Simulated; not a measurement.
CH₅F₂NOSi: several calculations on one system

### Relaxation

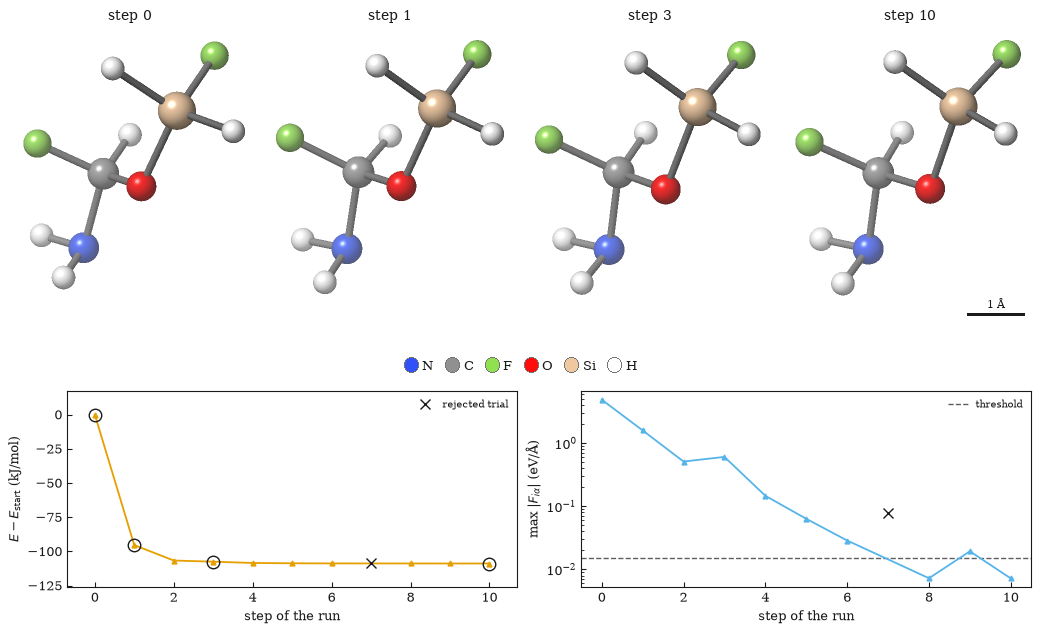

Frames of a relaxation of CH$_{5}$F$_{2}$NOSi, marked on the history of the run. Style: ball-and-stick. Shown from a free direction.

The run was meant to prepare an end point of a later path (torsion) calculation, from a guessed geometry; whether the relaxed structure still is that end point isn't judged here.

Computed with an electronic-structure code, RKS PBE-D4/STO-3G.

Input file:
```yaml
crystal:
  periodic: [false, false, false]
  atoms:
    - { symbol: "N", position_ang: [-0.1413, -1.9781, 0.765] }
    - { symbol: C, position_ang: [-0.1986, -0.5059, 0.5818] }
    - { symbol: F, position_ang: [0.7577, -0.036, 1.373] }
    - { symbol: O, position_ang: [0.2229, -0.1901, -0.744] }
    - { symbol: Si, position_ang: [0.0481, 1.385, -1.193] }
    - { symbol: F, position_ang: [-1.3524, 1.9799, -0.642] }
    - { symbol: H, position_ang: [0.722, -2.2434, 0.3659] }
    - { symbol: H, position_ang: [-0.0777, -2.0832, 1.7465] }
    - { symbol: H, position_ang: [-1.1549, -0.0688, 0.9414] }
    - { symbol: H, position_ang: [1.1562, 2.1666, -0.5432] }
    - { symbol: H, position_ang: [0.0833, 1.5169, -2.6309] }
basis:
  gaussian: { orbitals: STO-3G }
hamiltonian:
  xc: pbe
  dispersion: d4
relax:
  f_tol: 0.015
  max_steps: 40
```

Launched with:
```bash
dft run input.yaml --threads 1 --pin off --max-ram 2048MiB --backend cpu --events-out ev --progress --plain --runs-dir out
```

Question: Describe the path.

Answer: The atom that moves furthest after the best rigid fit is F3 (0.26 Å). Largest moves by element: F 0.26 Å, O 0.18 Å, H 0.18 Å, C 0.10 Å, N 0.10 Å, Si 0.08 Å. Some distances before and after: C2–F3 1.327 → 1.425 Å, O4–Si5 1.647 → 1.739 Å, N1–H7 0.987 → 1.073 Å, N1–C2 1.485 → 1.534 Å. Bond angles that change, for instance: N1–C2–F3 104.5° → 113.4°, O4–Si5–H11 110.9° → 103.6°, H7–N1–H8 108.4° → 101.4°. Among other motions, groups turn about O4–Si5 by about 20°. After 9 accepted moves (10 points after the start) the energy has fallen by 108.9 kJ/mol. Largest force component: 4.9 eV/Å at the start, 0.0072 eV/Å at the end. The line search rejected the trial step at point 7 of the run, counted from 0. From step 0 to 1: F3 moves most (0.17 Å), energy −95.4 kJ/mol. From step 1 to 3: F3 moves most (0.14 Å), energy −12.1 kJ/mol. From step 3 to 10: F6 moves most (0.12 Å), energy −1.33 kJ/mol.

```
step  E − E(0), kJ/mol  largest force component, eV/Å      note
   0              0.00                         4.9181          
   1            -95.43                         1.6015          
   2           -106.71                         0.5138          
   3           -107.56                         0.6089          
   4           -108.52                         0.1470          
   5           -108.73                         0.0635          
   6           -108.83                         0.0287          
   7           -108.80                         0.0779  rejected
   8           -108.86                         0.0072          
   9           -108.89                         0.0194          
  10           -108.90                         0.0072
```

Limits of the set-up: STO-3G is a minimal basis, so the numbers are rough.

### Relaxation

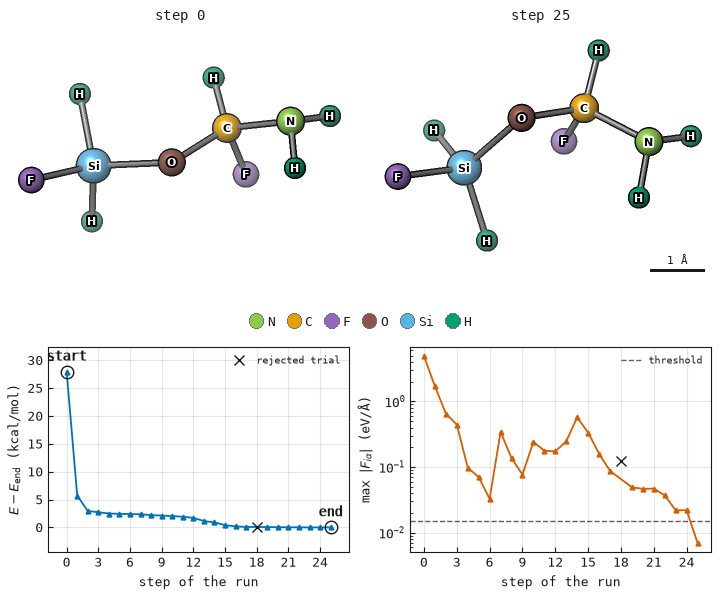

First and last geometry of a relaxation of CH5F2NOSi, with the history of the run. The picture is a ball-and-stick view, seen from a free direction.

The run was meant to prepare an end point of a later path (torsion) calculation, from a guessed geometry; whether the relaxed structure still is that end point isn't judged here.

Method: RKS PBE-D4/STO-3G. Set-up: no spin polarisation; force threshold 0.015 eV/Å; at most 40 steps.

> What do the curves and the structures tell?

It converged. The largest move after the best rigid fit is that of an F atom, 1.02 Å. By element the largest moves are F 1.02 Å, H 0.96 Å, O 0.89 Å, C 0.42 Å, N 0.39 Å, Si 0.22 Å. Among the contacts that change: F–Si 3.018 → 2.188 Å, C–F 1.327 → 1.475 Å, O–Si 1.647 → 1.782 Å, H–N 0.987 → 1.069 Å. Bond angles that change, for instance: O–Si–F 110.5° → 96.9°, C–O–Si 115.7° → 103.5°, O–Si–H 107.5° → 116.9°. Among other motions, groups turn about C–O by about 75°, O–Si by about 20°. After 24 accepted moves (25 points after the start) the energy has fallen by 27.9 kcal/mol. The largest force component goes from 4.9 to 0.007 eV/Å. The line search rejected the trial step at point 18 of the run, counted from 0. Cost: 2.5 min on 1 thread of Arm Neoverse N1 (shared host), peak memory 0.18 GiB.

Limits of the set-up: STO-3G is a minimal basis, so the numbers are rough.

### Path

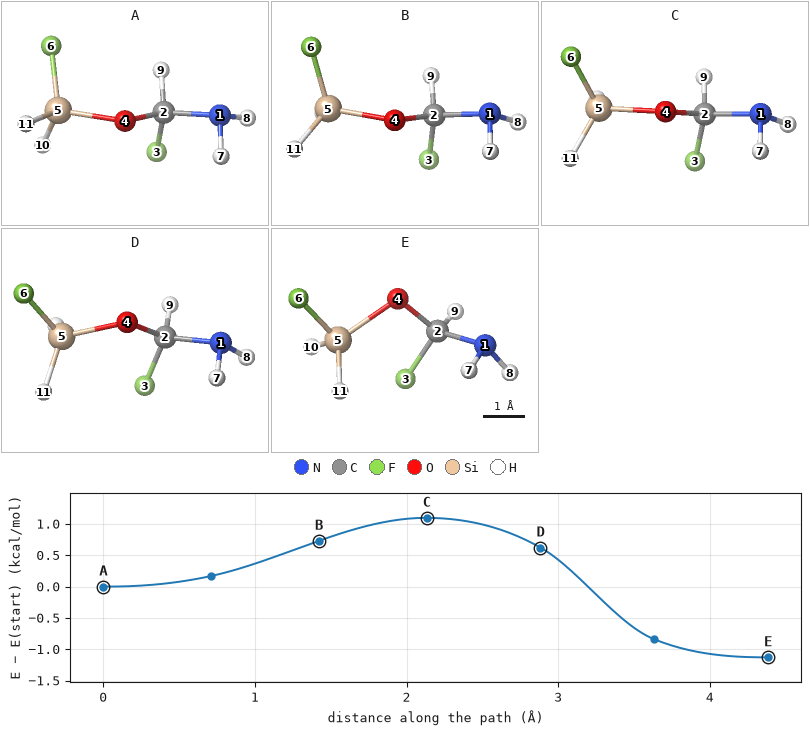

A search for the minimum-energy path of CH5F2NOSi by the nudged elastic band. Images are numbered from 0 (start) to 6 (end). Frames A to E are images 0, 2, 3, 4, 6. Style: ball-and-stick. Shown from a free direction.

Method: RKS PBE-D4/STO-3G. Settings: 5 movable images; climbing image; force threshold 0.03 eV/Å; iteration limit 60; starting path by image-dependent pair potential.

**Describe the mechanism and the energy profile.**

The motion is a rotation about the O4–Si5 bond by about 120°, with a turn of about 65° about C2–O4. No bond forms or breaks between the ends. Among the angles between lasting bonds that change up to the highest image: O4–Si5–H11 103.6° → 109.0°, O4–Si5–F6 108.9° → 105.0°. Forward barrier 1.10 kcal/mol, backward barrier 2.23 kcal/mol, with image 3 at the top; the reaction energy is −1.13 kcal/mol. The band converged in 10 iterations, with a climbing image at the top. At the top, the vibrational analysis gives one imaginary mode (49i cm⁻¹), as a transition state must have.

Limits of the set-up: STO-3G is a minimal basis, so the numbers are rough.
